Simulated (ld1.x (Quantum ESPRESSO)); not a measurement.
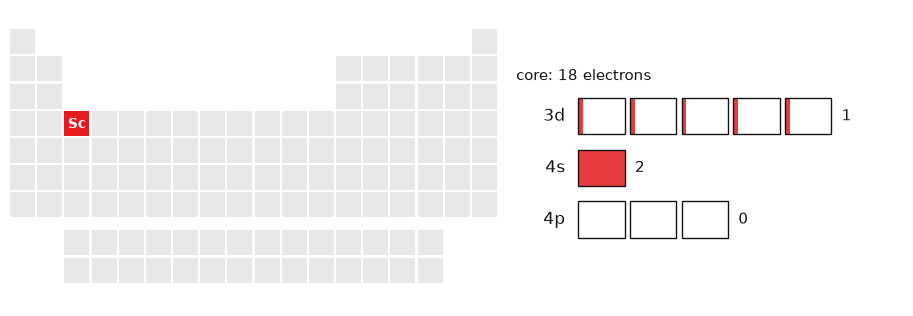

*Left, the place of scandium in the periodic table; right, the valence shells of the reference configuration: a box for each of the 2l + 1 orbitals, shaded by the share of the shell that is filled, with the electron count at the right.*

## Sc: pseudopotential generation

System: scandium (Sc, Z = 21), core [Ar], reference valence 3d1 4s2 4p0, valence charge 3.
Method: PAW potential, PBEsol, non-relativistic, made with ld1.x (Quantum ESPRESSO) 7.5.

**Input file**
```
 &input
   title='Sc', zed=21., rel=0, dft='PBESOL', iswitch=3,
   config='[Ar] 3d1 4s2 4p0',
   nld=3, rlderiv=4.35, eminld=-2.0, emaxld=5.0, deld=0.02
 /
 &inputp
   pseudotype=3, lpaw=.true., tm=.true., lloc=-1, rcloc=2.85,
   nlcc=.false.,
   which_augfun='GAUSS', rmatch_augfun=2.00,
   file_pseudopw='Sc.UPF', file_wfcaegen='ae.wfc', file_wfcncgen='nc.wfc', file_beta='beta', file_chi='chi', file_wfcusgen='us.wfc'
 /
6
4S  1  0   2.00   0.00  2.15  2.50  0.0
4S  1  0   0.00   1.30  2.15  2.50  0.0
4P  2  1   0.00   0.00  2.95  4.00  0.0
4P  2  1   0.00   0.35  2.95  4.00  0.0
3D  3  2   1.00   0.00  2.70  2.90  0.0
3D  3  2   0.00   1.05  2.70  2.90  0.0
 &test
   configts(1)='3d1 4s2 4p0'
 /
```

Run as:
```bash
ld1.x < Sc.in > Sc.out
```

**The program's output**
```
     Program LD1 v.7.5
     --------------------------- All-electron run ----------------------------

     Sc

     atomic number is 21.00
     dft =PBESOL   lsd =0 sic =0 latt =0  beta=0.20 tr2=1.0E-14
     Exchange-correlation= PBESOL
                           (   1   4  10   8   0   0   0)
     mesh =1173 r(mesh) = 100.03074 a.u. xmin = -7.00 dx = 0.01250
     1 Ry =  13.60569312 eV

     n l     nl                  e(Ry)          e(Ha)          e(eV)
     1 0     1S 1( 2.00)      -320.8361      -160.4181     -4365.1980
     2 0     2S 1( 2.00)       -34.4637       -17.2319      -468.9027
     2 1     2P 1( 6.00)       -28.4747       -14.2373      -387.4176
     3 0     3S 1( 2.00)        -3.9884        -1.9942       -54.2648
     3 1     3P 1( 6.00)        -2.4645        -1.2323       -33.5313
     3 2     3D 1( 1.00)        -0.2486        -0.1243        -3.3820
     4 0     4S 1( 2.00)        -0.3055        -0.1527        -4.1560
     4 1     4P 1( 0.00)        -0.1076        -0.0538        -1.4642

     final scf error:  4.7E-15 reached in  45 iterations

     Etot =   -1518.969817 Ry,    -759.484909 Ha,  -20666.637194 eV

     Ekin =    1517.325982 Ry,     758.662991 Ha,   20644.271685 eV
     Encl =   -3597.932377 Ry,   -1798.966188 Ha,  -48952.363793 eV
     Eh   =     637.098352 Ry,     318.549176 Ha,    8668.164669 eV
     Exc  =     -75.461775 Ry,     -37.730888 Ha,   -1026.709755 eV

     normalization and overlap integrals

     s(1S/1S) =  1.000000  <r> =   0.0737  <r2> =    0.0073  r(max) =   0.0482
     s(2S/2S) =  1.000000  <r> =   0.3465  <r2> =    0.1420  r(max) =   0.2845
     s(2P/2P) =  1.000000  <r> =   0.3088  <r2> =    0.1178  r(max) =   0.2329
     s(3S/3S) =  1.000000  <r> =   1.0825  <r2> =    1.3524  r(max) =   0.9328
     s(3P/3P) =  1.000000  <r> =   1.1712  <r2> =    1.6182  r(max) =   0.9685
     s(3D/3D) =  1.000000  <r> =   1.8447  <r2> =    4.6781  r(max) =   1.0974
     s(4S/4S) =  1.000000  <r> =   3.7306  <r2> =   15.9935  r(max) =   3.1361
     s(4P/4P) =  1.000000  <r> =   5.0142  <r2> =   29.4639  r(max) =   4.0268

     ------------------------ End of All-electron run ------------------------

     --------------------- Generating PAW atomic setup --------------------

      Generating local potential from pseudized AE potential:
      Matching radius rcloc =   2.8500

      Local pseudo, rcloc= 2.873 Estimated cut-off energy=     2.87 Ry

      Computing core charge for PAW:

       r > 2.00 : true rho core
       r < 2.00 : rho core = a sin(br)/r    a=   1.42  b=   1.36

      Integrated core pseudo-charge :   2.64
      Wfc-us  4S rcutus= 2.473  Estimated cut-off energy=    19.56 Ry
      Wfc-us  4S rcutus= 2.473  Estimated cut-off energy=     8.87 Ry
      Wfc-us  4P rcutus= 3.977  Estimated cut-off energy=     4.72 Ry
      Wfc-us  4P rcutus= 3.977  Estimated cut-off energy=     5.78 Ry
      Wfc-us  3D rcutus= 2.873  Estimated cut-off energy=    14.09 Ry
      Wfc-us  3D rcutus= 2.873  Estimated cut-off energy=    12.59 Ry

     Required augmentation: GAUSS   radius:    2.000000
     Message from routine us2paw:
     GAUSS augmentation functions are ususally harder than BESSEL; use BESSEL instead unless you have discontinuity in local potential

 %%%%%%%%%%%%%%%%%%%%%%%%%%%%%%%%%%%%%%%%%%%%%%%%%%%%%%%%%%%%%%%%%%%%%%%%%%%%%%
     Error in routine new_paw_hamiltonian (1):
     negative rho
 %%%%%%%%%%%%%%%%%%%%%%%%%%%%%%%%%%%%%%%%%%%%%%%%%%%%%%%%%%%%%%%%%%%%%%%%%%%%%%

     stopping ...
```

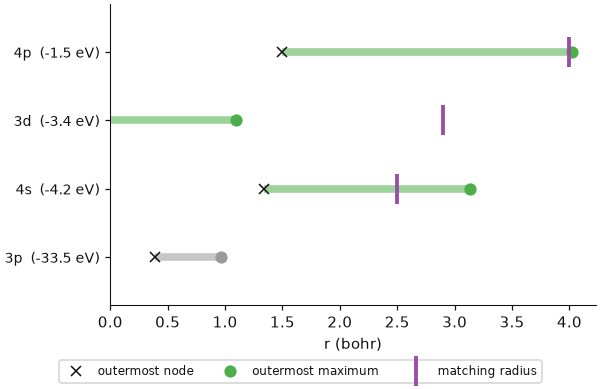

*Outer shells of the all-electron reference atom: each bar runs from the outermost node (or the nucleus) to the outermost maximum of u(r); the tick is the radius chosen for the pseudo-wave. Shells without a tick have no pseudo-wave of their own. Levels, nodes and maxima are from ld1.x, non-relativistic.*

- Radii against the shells: 4s: 2.50 bohr, between node and maximum; 3d: 2.90 bohr, outside the maximum; 4p: 4.00 bohr, between node and maximum.

**Outcome**

| quantity | value |
| --- | --- |
| outcome | ended with an error |
| hardware | 1 CPU thread, shared host |

**What went wrong**

The generator stopped with the message “new_paw_hamiltonian: negative rho”. In words: the spherical valence density built from the smooth waves and the augmentation charge turned negative at some radius.

Time and hardware: the calculation behind this lasted 0.16 s of wall time on one thread (processor not recorded).
